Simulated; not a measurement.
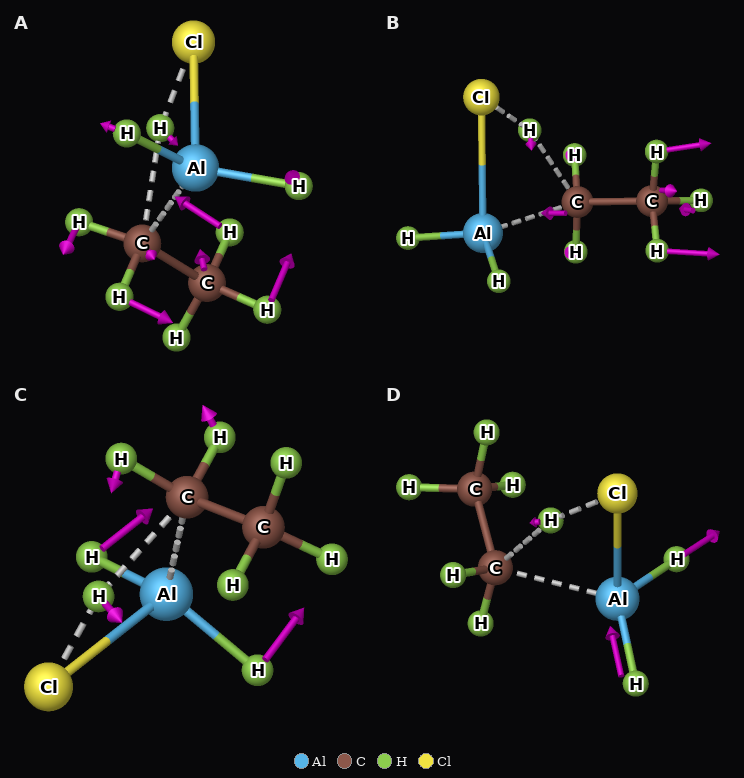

4 normal modes of one molecule or complex, as arrows. Broken sticks mark bonds that form or break. Harmonic vibrations computed with RKS PBE0-D4/def2-TZVP at a stationary point of the same level. It is a saddle point of order 1.

Question: Match the panels to the wavenumbers 69 cm⁻¹, 663 cm⁻¹, 1041 cm⁻¹, 1938 cm⁻¹.

Answer: A: 69 cm⁻¹
B: 1041 cm⁻¹
C: 663 cm⁻¹
D: 1938 cm⁻¹

Cost: a run of the PBE0-D4/def2-TZVP vibrational analysis behind this (12 atoms in its input) took 2.6 min (wall time) on 4 threads of Arm Neoverse V1. The host was shared with other jobs. The program was a development build.
